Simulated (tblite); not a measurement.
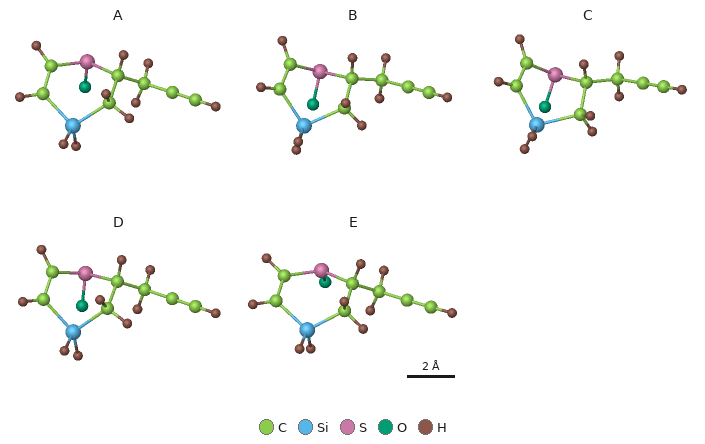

5 geometries from one relaxation of C$_{7}$H$_{10}$OSSi, in shuffled order. A ball-and-stick model, seen from a free direction.

Theory: tblite, GFN2-xTB geometry optimisation, gas phase. 

Question: Put them in the order of the run, from the start to the converged end.

Answer: E, A, D, B, C. They are steps 0, 24, 47, 74, 111, at +33.2 kcal/mol, +6.07 kcal/mol, +2.50 kcal/mol, +1.07 kcal/mol relative to the last. The O atom moves most after the best rigid fit: 1.66 Å. Largest moves by element: O 1.66 Å, H 1.22 Å, C 0.77 Å, S 0.68 Å, Si 0.30 Å. Some distances before and after: O–Si 3.741 → 2.342 Å, S–Si 3.068 → 2.965 Å, C–Si 1.844 → 1.926 Å, C–S 1.795 → 1.873 Å. Among the angles between lasting bonds that change: C–S–C 115.0° → 94.4°, C–Si–H 108.5° → 120.6°, C–C–H 117.0° → 128.8°. Among other motions, torsion angles change about C–C by about 45°, C–Si by about 30°. After 111 geometry steps the energy has fallen by 33.2 kcal/mol. Cost: 1.2 s on 1 thread of Arm Neoverse V1 (shared host).
